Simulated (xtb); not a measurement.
# GFN-FF run of CH6SSi (Si(SMe)H3)

What is the energy change on altering one bond length of CH6SSi (Si(SMe)H3) at GFN-FF? 

Program for the calculation: xtb 6.7.1.

14 further runs of the same task are left out: 14 set aside as unsound or not needed.

## Step 1: The system as given

CH6SSi: 9 atoms, total charge 0, spin state singlet. SMILES: `[H][Si]([H])([H])SC`. Geometry: relaxed at GFN2-xTB.

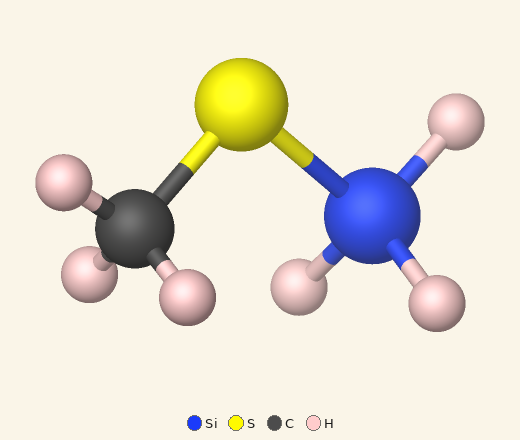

The structure, seen from a chosen angle (silicon blue, sulfur yellow, carbon dark grey, hydrogen pink).

## Step 2: Energy and forces at GFN-FF

The input, input.xyz:

```xyz
9
CH6SSi
Si    -0.36761000     0.84703000    -1.21193000
S     -0.42476000     0.79628000     0.92796000
C      0.35517000    -0.82002000     1.23522000
H     -0.24630000    -1.60627000     0.78902000
H      0.39528000    -0.95010000     2.31136000
H      1.35970000    -0.82906000     0.82329000
H      1.03015000     0.83780000    -1.63338000
H     -1.06040000     2.07647000    -1.54082000
H     -1.04122000    -0.35213000    -1.70072000
```

Started as:

```
$ xtb input.xyz --gfnff -c 0 --grad -P 1 > xtb.out
```

The program printed:

```text
* xtb version 6.7.1
[...]
         ::                     SUMMARY                     ::
         :::::::::::::::::::::::::::::::::::::::::::::::::::::
         :: total energy              -0.966122015863 Eh    ::
         :: gradient norm              0.036056910141 Eh/a0 ::
         ::.................................................::
         :: bond energy               -1.015344003138 Eh    ::
         :: angle energy               0.018231501232 Eh    ::
         :: torsion energy             0.000002881987 Eh    ::
         :: repulsion energy           0.040062945788 Eh    ::
         :: electrostat energy        -0.005006566174 Eh    ::
         :: dispersion energy         -0.004002683265 Eh    ::
         :: HB energy                  0.000000000000 Eh    ::
         :: XB energy                  0.000000000000 Eh    ::
         :: bonded atm energy         -0.000066092293 Eh    ::
         :: external energy            0.000000000000 Eh    ::
         :: add. restraining           0.000000000000 Eh    ::
         :: total charge              -0.000000000000 e     ::
[...]
molecular dipole:
                 x           y           z       tot (Debye)
 q only:        0.125      -0.235      -0.283       0.987
           -------------------------------------------------
          | TOTAL ENERGY               -0.966122015863 Eh   |
          | GRADIENT NORM               0.036056910141 Eh/α |
           -------------------------------------------------
########################################################################
[WARNING] Runtime exception occurred
-1- gfnff_setup: Could not read topology file.
########################################################################
[...]
```

Standard error:

```text
normal termination of xtb
```

It took 0.013 s on 1 thread of Intel Xeon 6975P-C (Granite Rapids), shared host.

## Step 3: The distorted shape at the same level

The input, mol.coord:

```
$coord
     -0.503765080029      1.940527632034     -2.151679960021  si
     -0.611762928051      1.844624031209      1.892126076804  s
      0.862091168328     -1.209740304023      2.472763325857  c
     -0.274522403851     -2.695537469510      1.629567529049  h
      0.937888083187     -1.455555878315      4.506373197611  h
      2.760377752298     -1.226823428190      1.694328443339  h
      2.137618507928      1.923085459904     -2.948105035245  h
     -1.812948441908      4.263832518694     -2.773191985150  h
     -1.967620635483     -0.665429260264     -3.213895014674  h
$end
```

Started as:

```
$ xtb mol.coord --gfnff --grad -P 1 > mol.out 2> xtb.err
```

The program printed:

```text
* xtb version 6.7.1
[...]
         ::                     SUMMARY                     ::
         :::::::::::::::::::::::::::::::::::::::::::::::::::::
         :: total energy              -0.954012969282 Eh    ::
         :: gradient norm              0.094782195655 Eh/a0 ::
         ::.................................................::
         :: bond energy               -0.997623900057 Eh    ::
         :: angle energy               0.015334230971 Eh    ::
         :: torsion energy             0.000002685066 Eh    ::
         :: repulsion energy           0.037383591629 Eh    ::
         :: electrostat energy        -0.004966733215 Eh    ::
         :: dispersion energy         -0.004080872494 Eh    ::
         :: HB energy                  0.000000000000 Eh    ::
         :: XB energy                  0.000000000000 Eh    ::
         :: bonded atm energy         -0.000061971183 Eh    ::
         :: external energy            0.000000000000 Eh    ::
         :: add. restraining           0.000000000000 Eh    ::
         :: total charge              -0.000000000000 e     ::
[...]
molecular dipole:
                 x           y           z       tot (Debye)
 q only:        0.122      -0.238      -0.287       0.997
           -------------------------------------------------
          | TOTAL ENERGY               -0.954012969282 Eh   |
          | GRADIENT NORM               0.094782195655 Eh/α |
           -------------------------------------------------
########################################################################
[WARNING] Runtime exception occurred
-1- gfnff_setup: Could not read topology file.
########################################################################
[...]
```

Standard error:

```text
normal termination of xtb
```

Wall time 0.017 s (1 thread of Intel Xeon 6975P-C (Granite Rapids), shared host).

## Step 4: Summary of results

At GFN-FF:

| quantity | value |
| --- | --- |
| first shape: steric energy (arbitrary zero) | -0.96612 Eh |
| first shape: dipole moment (from atomic charges) | 0.99 D |
| first shape: dispersion energy | -10.51 kJ/mol |
| first shape: largest force on an atom | 1.344 eV/Å |
| distorted shape: steric energy (arbitrary zero) | -0.95401 Eh |
| distorted shape: dipole moment (from atomic charges) | 1.00 D |
| distorted shape: dispersion energy | -10.71 kJ/mol |
| distorted shape: largest force on an atom | 3.392 eV/Å |
| energy change with the Si1–H9 bond stretched from 1.460 to 1.679 Å | 0.330 eV |

With the Si1–H9 bond stretched from 1.460 to 1.679 Å the energy rises by 0.33 eV (7.6 kcal/mol). The first shape isn't relaxed at this level, so the change isn't measured from a minimum. The largest force (first shape) is 1.34 eV/Å: the shape isn't a stationary point for this species at this level.
